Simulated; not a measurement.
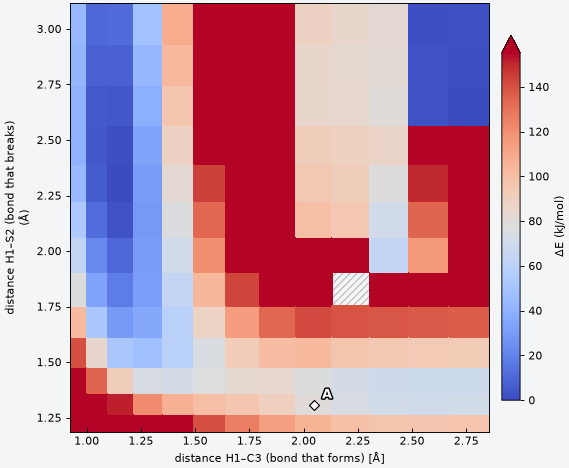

The reacting system CH2NS (fragments H₂S + CN where the first distance is long, CHN + HS where the second is long), spin multiplicity 2. Coordinates scanned: (1) distance H1–C3 (bond that forms); (2) distance H1–S2 (bond that breaks). Relaxed at each point: all other coordinates. Grid: 13 × 13 points. At 1 point there is no value. Points are written as (first, second). All energies are given in kJ/mol relative to the lowest grid point. Energies and slopes of some neighbouring points disagree (a jump in structure or state, or too coarse a mesh). Theory: UKS SPW92 (LDA)/def2-SVP.

In the figure: one coloured cell a grid point, one colour for all values above the top of the scale, hatched blanks where no value was computed, the point A.

Question: Is A at rest? If not, where is it pushed?

Answer: A, at (2.047 Å, 1.305 Å), is not a stationary point. The computed force is 37 kJ/mol for each Å towards larger values of the first coordinate and 174 kJ/mol for each Å towards larger values of the second coordinate.

The run behind this (5 atoms in its input) took 13 min of wall time on one thread of Intel Xeon 6975P-C (Granite Rapids). Command: `dft run input.yaml --threads 1 --pin off --max-ram 2560MiB --backend cpu --events-out ev --progress --plain --runs-dir out`. The host was shared with other jobs. The program was a development build.
